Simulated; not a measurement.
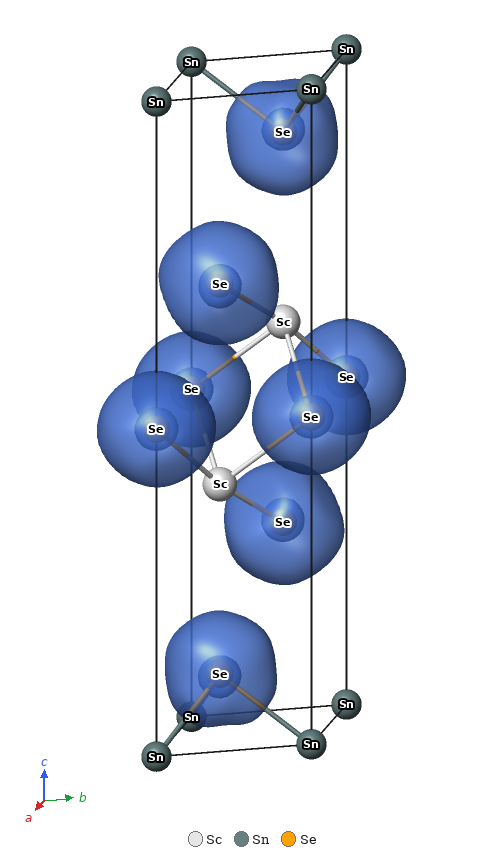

Sc2SnSe5. Isosurface of the ELF at 0.6 (blue), seen slightly off an axis. Only the valence region is drawn (cores and ρ < 0.01 e/Å³ removed). Sticks mark near contacts.

Space group P-3m1; a generated structure, not necessarily the stable one; changed on purpose from its base cell (volume × 0.91, shape and atoms relaxed).

All numbers below come from an electronic-structure code, DFT PBE, scalar-relativistic, plane waves, PAW.

> Describe the localisation domains.

At this value the surface marks out two regions on Se in which the atom's valence shell and bonds are merged and three regions wrapped around Se (the valence shell of each), counted in one cell of 8 atoms. Regions shared between cells count once.

Values along the shortest contacts:
Sc–Se (2.61 Å): the ELF is about 0.55 at the midpoint. Sn–Se (2.74 Å): the ELF is about 0.60 at the midpoint.

> Does the calculation make it a metal, or give it a gap?

It is gapped, with a Kohn–Sham gap of 0.76 eV on the k-point mesh (the band edges may lie off the mesh, which would make the gap smaller).

The PBE fixed-volume relaxation behind this (8 atoms in its input) took 1.8 min of wall time on one thread of Intel Xeon 6975P-C (Granite Rapids), with a peak memory of 0.8 GiB. The host was shared, so the time is rough. The program was a development build.
